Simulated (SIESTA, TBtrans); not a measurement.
# Transport through 9 atomic layers of InAs(001), As-terminated, between W(100) leads (relaxed at zero bias, lead layers held), part 3 of 3

A study of how the conductance of 9 atomic layers of InAs(001), As-terminated, between W(100) leads (relaxed at zero bias, lead layers held) changes with the level of theory. The current runs along the third cell vector; the first and last atoms are layers of the leads.

SIESTA 5.4.2 and TBtrans 5.4.2; PBE, numerical atomic orbitals (DZP), PseudoDojo norm-conserving files converted to PSML; other levels are named step by step (the session's first sound run).

So far, conductance (G₀): step 5 (T(E) at 0 V, case PBE, DZP, periodic) 0.117. Also open channels of the lead: step 5 2.57.

## (6) The junction at zero bias, case basis SZP

This step: PBE, numerical atomic orbitals (SZP), PseudoDojo norm-conserving files converted to PSML; periodic run of the junction (SIESTA 5.4.2).

Changed here: basis SZP. A smaller basis is cheaper as a rule and a larger one more complete; the conductance shows what that is worth. The electrode was run again at this level first.

DEV.fdf reads:

```
SystemLabel DEV
NumberOfAtoms 35
NumberOfSpecies 3
%block ChemicalSpeciesLabel
  1 74 W
  2 33 As
  3 49 In
%endblock ChemicalSpeciesLabel
LatticeConstant 1.0 Ang
%block LatticeVectors
  4.497199 0.000000 0.000000
  0.000000 4.497199 0.000000
  0.000000 0.000000 34.784923
%endblock LatticeVectors
AtomicCoordinatesFormat Ang
%block AtomicCoordinatesAndAtomicSpecies
  0.000000 0.000000 0.795000 1
  2.248600 2.248600 0.795000 1
  2.248600 0.000000 2.385000 1
  0.000000 2.248600 2.385000 1
  0.000000 0.000000 3.975000 1
  2.248600 2.248600 3.975000 1
  2.248600 0.000000 5.565000 1
  0.000000 2.248600 5.565000 1
  0.000001 0.000000 7.139007 1
  2.248600 2.248600 7.213206 1
  2.248600 0.000000 8.720785 1
  0.000000 2.248600 8.673775 1
  0.000000 0.000001 10.104126 2
  2.248600 0.000000 12.027283 3
  2.248600 2.248600 13.577472 2
  0.000000 2.248600 15.109191 3
  0.000000 0.000000 16.607843 2
  2.248600 0.000000 18.099938 3
  2.248600 2.248600 19.633007 2
  0.000000 2.248600 21.173545 3
  0.000000 0.000000 23.089260 2
  2.248600 0.000001 24.525506 1
  0.000000 2.248600 24.478127 1
  0.000001 0.000001 26.062502 1
  2.248600 2.248600 25.985667 1
  2.248600 0.000001 27.640731 1
  0.000000 2.248600 27.645741 1
  0.000000 0.000000 29.219923 1
  2.248600 2.248600 29.219923 1
  2.248600 0.000000 30.809923 1
  0.000000 2.248600 30.809923 1
  0.000000 0.000000 32.399923 1
  2.248600 2.248600 32.399923 1
  2.248600 0.000000 33.989923 1
  0.000000 2.248600 33.989923 1
%endblock AtomicCoordinatesAndAtomicSpecies
XC.Functional GGA
XC.Authors PBE
PAO.BasisSize SZP
PAO.EnergyShift 0.01 Ry
PAO.SplitNorm 0.15
Mesh.Cutoff 300 Ry
ElectronicTemperature 300 K
Spin non-polarized
MaxSCFIterations 200
SCF.MustConverge true
SCF.DM.Tolerance 0.0001
SCF.H.Tolerance 0.001 eV
SCF.Mixer.Method Pulay
SCF.Mixer.Weight 0.05
SCF.Mixer.History 10
WriteMullikenPop 1
%block kgrid.MonkhorstPack
  6 0 0 0.0
  0 6 0 0.0
  0 0 2 0.0
%endblock kgrid.MonkhorstPack
%block TS.Elecs
  Left
  Right
%endblock TS.Elecs
%block TS.Elec.Left
  HS ELEC.TSHS
  DM-init bulk
  chemical-potential Left
  semi-inf-direction -A3
  electrode-position 1
  bulk true
  Eta 0.0001 eV
  Out-of-core true
  tbt.Out-of-core false
%endblock TS.Elec.Left
%block TS.Elec.Right
  HS ELEC.TSHS
  DM-init bulk
  chemical-potential Right
  semi-inf-direction +A3
  electrode-position end -1
  bulk true
  Eta 0.0001 eV
  Out-of-core true
  tbt.Out-of-core false
%endblock TS.Elec.Right
%block TS.ChemPots
  Left
  Right
%endblock TS.ChemPots
%block TS.ChemPot.Left
  mu V/2
  contour.eq
    begin
      C-Left
      T-Left
    end
%endblock TS.ChemPot.Left
%block TS.Contour.C-Left
  part circle
  from -100.0 eV + V/2 to -10 kT + V/2
  points 40
  method g-legendre
%endblock TS.Contour.C-Left
%block TS.Contour.T-Left
  part tail
  from prev to inf
  points 10
  method g-fermi
%endblock TS.Contour.T-Left
%block TS.ChemPot.Right
  mu -V/2
  contour.eq
    begin
      C-Right
      T-Right
    end
%endblock TS.ChemPot.Right
%block TS.Contour.C-Right
  part circle
  from -100.0 eV - V/2 to -10 kT - V/2
  points 40
  method g-legendre
%endblock TS.Contour.C-Right
%block TS.Contour.T-Right
  part tail
  from prev to inf
  points 10
  method g-fermi
%endblock TS.Contour.T-Right
TS.Elecs.Neglect.Principal true
TS.Contours.Eq.Pole 2.5 eV
%block TS.Contours.nEq
  neq
%endblock TS.Contours.nEq
%block TS.Contour.nEq.neq
  part line
  from -|V|/2 - 5 kT to |V|/2 + 5 kT
  delta 0.02 eV
  method mid-rule
%endblock TS.Contour.nEq.neq
Diag.ParallelOverK true
SaveElectrostaticPotential true
DM.UseSaveDM true
SolutionMethod diagon
TS.HS.Save true
```

The run is started by

```console
$ OMP_NUM_THREADS=1 mpirun -n 4 siesta DEV.fdf > szp.scf0.out
```

What it wrote:

```text
[...]
initatomlists: Number of atoms, orbitals, and projectors:     35   464   994
siesta: k-grid: Number of k-points = 46
Attempting to read DM from file... Failed...
InitMesh: MESH = 48 x 48 x 384 = 884736
[...]
iscf     Eharris(eV)        E_KS(eV)     FreeEng(eV)     dDmax    Ef(eV) dHmax(eV)
[...]
scf:   24   -75289.305688   -75289.305684   -75289.334765  0.000081 -3.235822  0.001311
   scf:   25   -75289.305698   -75289.305691   -75289.334766  0.000058 -3.235772  0.001490
   scf:   26   -75289.305697   -75289.305694   -75289.334766  0.000021 -3.235776  0.001425
   scf:   27   -75289.305704   -75289.305699   -75289.334767  0.000026 -3.235765  0.000947
[...]
SCF Convergence by DM+H criterion
max |DM_out - DM_in|         :     0.0000262278
max |H_out - H_in|      (eV) :     0.0009466263
SCF cycle converged after 27 iterations
siesta:         Total =  -75289.305699
siesta:         Fermi =      -3.235765
Job completed
```

It took 3 min on 4 MPI ranks of Arm Neoverse V1, shared host; peak memory 1.4 GiB.

Numbers from this step:

```yaml
free_energy: -75289.3348 eV
fermi_energy: -3.236 eV
orbitals: 464
lead_step: 0.06160 eV
```

Counted from each run's Fermi level, the end layer's on-site energies lie 0.062 eV from those of the bulk electrode, a step that scatters a little. The largest force on an atom between the electrode layers is 0.46 eV/Å.

## (7) Transmission at zero bias, case basis SZP

This step: PBE, numerical atomic orbitals (SZP), PseudoDojo norm-conserving files converted to PSML; Hamiltonian of the periodic cell between leads' self-energies (TBtrans 5.4.2).

TBT.fdf reads:

```
TS.Voltage 0 eV
TBT.HS DEV.TSHS
%block TBT.k
  12 0 0 0.0
  0 12 0 0.0
  0 0 1 0.0
%endblock TBT.k
%block TBT.Contour.line
  from -1.02 eV to 1.02 eV
  delta 0.04 eV
  method mid-rule
%endblock TBT.Contour.line
TBT.T.Bulk true
TBT.DOS.Gf true
TBT.T.Eig 0
TBT.Elecs.Eta 0.0001 eV
%include DEV.fdf
```

The run is started by

```console
$ OMP_NUM_THREADS=1 mpirun -n 4 tbtrans TBT.fdf > szp.tbt0.out
```

What it wrote:

```text
[set-up: chosen lines alone; mixer, timer, moment and ruler lines and repeats of a warning are left out throughout]
                           *  WELCOME TO TBtrans  *
reinit: Reading from file TBT.fdf
reinit: System Label: DEV
tbt: Number of transport k-points = 74
tbt: Electronic temperature (reference)             =  300.0000 K
tbt: No applied bias
tbt:           >> Electrodes <<
tbt: >> Left
tbt:   Chemical shift                               =    0.000000 eV
tbt:   Electronic temperature                       =  300.000000 K
[...]
tbt:   Electronic temperature                       =  300.000000 K
tbt:   Electrode self-energy imaginary Eta          =  0.1000E-03 eV
ts:              >> TBtrans contour <<
 Left principal cell is perfect!
 Right principal cell is perfect!
Region (19): [A]-device
  [ 9 -- 27 ]
  [ 1 -- 8 ]
  [ 9 -- 14 ]
  [ 28 -- 35 ]
  [ 20 -- 27 ]
Region (4): [TRI] device region
tbt: [memory] sum of electrode and sparse: 11.267 MB
tbt: Estimated file size of DEV.TBT.nc: 6.732 MB
[...]
Currents (ensure entire Fermi function window):
Left -> Right, V [V] / I [A]:  0.00000     V /  0.00000     A
Left -> Right, V [V] / P [W]:  0.00000     V /  0.00000     W
```

Run time: 2.1 min. Hardware: 4 MPI ranks; peak memory 0.23 GiB.

This step gave:

* transmission at the Fermi level: 0.1316
* open channels of the lead: 2.595
* conductance: 0.1188 G₀
* conductance per area: 4.55e13 S/m²

One spin. Transmission against energy, zero at the Fermi level:

```
energy (eV)  transmission
     -1.000       0.00722
     -0.800       0.00927
     -0.600        0.0768
     -0.400        0.0354
     -0.280         0.118
     -0.200        0.0811
     -0.080         0.151
      0.000         0.132
      0.200        0.0510
      0.400        0.0460
      0.600        0.0604
      0.800         0.160
      1.000         0.261
```

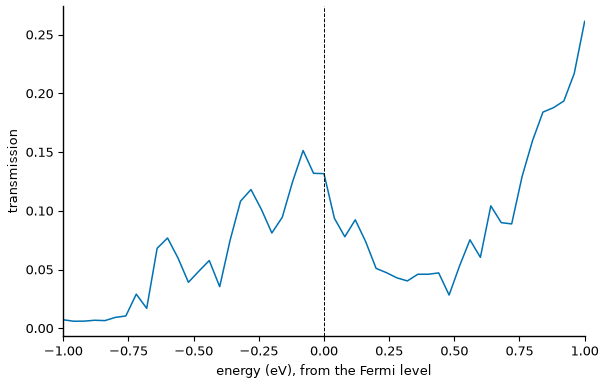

Transmission against energy.

The conductance is 0.119 G0, 1.7 % over that of the case PBE, DZP, periodic. Per area that is a resistance of 0.0220 Ω µm².

## (8) The ladder of levels

This step: transmission of one junction over levels of basis, functional and code, with cost (SIESTA post-processed).

The levels are set side by side. They share one geometry, unless a row names other leads, so they differ by the settings that each row names.

Times from shared hosts. Ladder, by row:

```
             level  program  T at E_F, sum over listed spins  conductance (G0)  r.m.s. of T(E) from the first row  core-minutes, all zero-bias steps
PBE, DZP, periodic  TBtrans                           0.1319            0.1168                                  0                              56.87
         basis SZP  TBtrans                           0.1316            0.1188                            0.02011                              21.65
```

1e-10 stands for smaller values and for energies where a level's lead has no channel. The transmission by energy, zero at the Fermi level:

```
energy (eV)  PBE, DZP, periodic  basis SZP
     -1.000             0.00754    0.00722
     -0.800              0.0131    0.00927
     -0.600              0.0715     0.0768
     -0.440              0.0798     0.0577
     -0.400              0.0333     0.0354
     -0.320               0.119      0.108
     -0.200              0.0809     0.0811
     -0.080               0.128      0.151
      0.000               0.132      0.132
      0.120               0.113     0.0923
      0.200              0.0651     0.0510
      0.400              0.0726     0.0460
      0.480               0.100     0.0283
      0.600              0.0811     0.0604
      0.800               0.168      0.160
      1.000               0.325      0.261
```

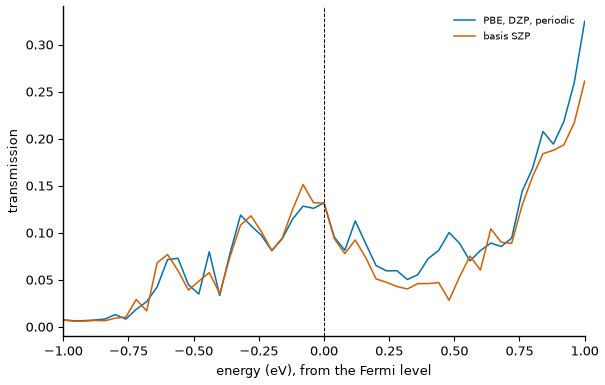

Transmission, plotted against energy.

## (9) Results

| Item | Value |
| --- | --- |
| conductance, PBE, DZP, periodic | 0.117 G₀ |
| conductance, basis SZP | 0.119 G₀ |
| largest force component left on a free atom in the relaxation shown, at its settings | 0.0946 eV/Å |

The conductance is 0.117 G0 by PBE, DZP, periodic and spans 0.117 (PBE, DZP, periodic) to 0.119 G0 (basis SZP) over the 2 levels of the ladder counted here; side tests aren't counted. So the choice hardly matters here. In the case PBE, DZP, periodic the junction passes 4.7 % of what the lead's channels allow. Among rungs that give a conductance the cost spans 22 to 57 core-minutes on shared hosts, where costs within about 30 % count as alike and the number of cycles enters too; among the ladder's rungs the cheapest within 10 % of the conductance by PBE, DZP, periodic is basis SZP, a match at the Fermi level that need not hold over the whole curve. In the case PBE, DZP, periodic T(E) doesn't run one way near the Fermi level; it lies from 0.081 to 0.13 within 0.08 eV. The transverse mesh and the energy step were not refined, so the conductance is not shown to be converged. The join to the bulk electrodes is poor in 1 of the transmission runs shown, as the density of states beside them shows, so differences of a few per cent between cases aren't significant. The barrier is strained to the lead's lattice, with one termination and registry; semilocal functionals give it too small a gap. Spin-orbit coupling is left out. Of the session's 8 records, 1 is not shown: repeated electrode runs and relaxations, cycles of the same form as earlier ones, some side tests of settings, or summaries that rest on unsound runs.

[Logs are printed without paths, hosts, clocks, repeated set-up lines and the standing remarks that a program may print on its own settings, such as how far it seeks lower states.]

[Hosts, paths, dates, database ids (printed as entryN), source tags and the programs' standing remarks are cut or masked in the printed files.]

[The hand estimate by Mott's formula is printed only where it lies within 25 % of the full integral.]
